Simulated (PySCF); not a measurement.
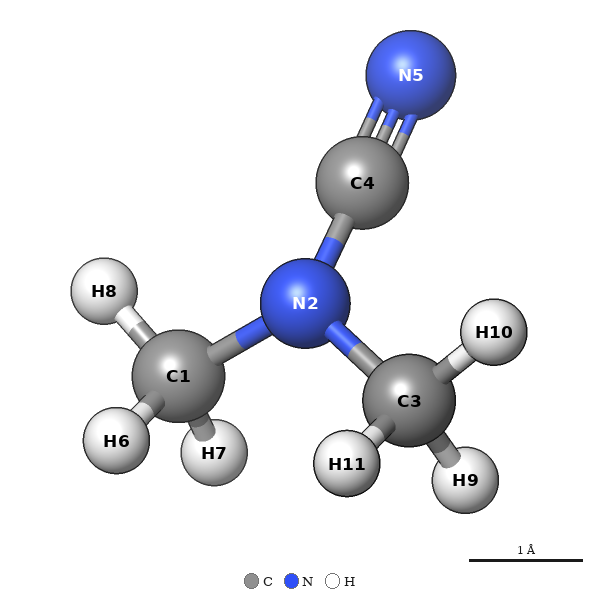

The view is orthographic, and the bar gives the scale. Computed geometry: PBE0-D3(BJ)/def2-TZVP optimisation. No frequency run is at hand to confirm it as a minimum.

Give an XYZ file in the frame of the picture: x to the right, y up, z towards the viewer, origin at the mean of the atomic positions.

```xyz
11
C3H6N2
C   -1.17  -0.27  -0.53
N   -0.04   0.37   0.12
C    0.88  -0.49   0.83
C    0.47   1.45  -0.48
N    0.90   2.40  -0.97
H   -1.72  -0.85   0.22
H   -0.85  -0.95  -1.33
H   -1.83   0.48  -0.95
H    1.38  -1.20   0.16
H    1.64   0.12   1.33
H    0.33  -1.05   1.59
```

Timing: the PBE0-D3(BJ)/def2-TZVP geometry optimisation behind this (11 atoms in its input) took 93 s on one thread of AMD EPYC 9R45, with a peak memory of 0.73 GiB. The host was shared with other jobs, which can slow a run.
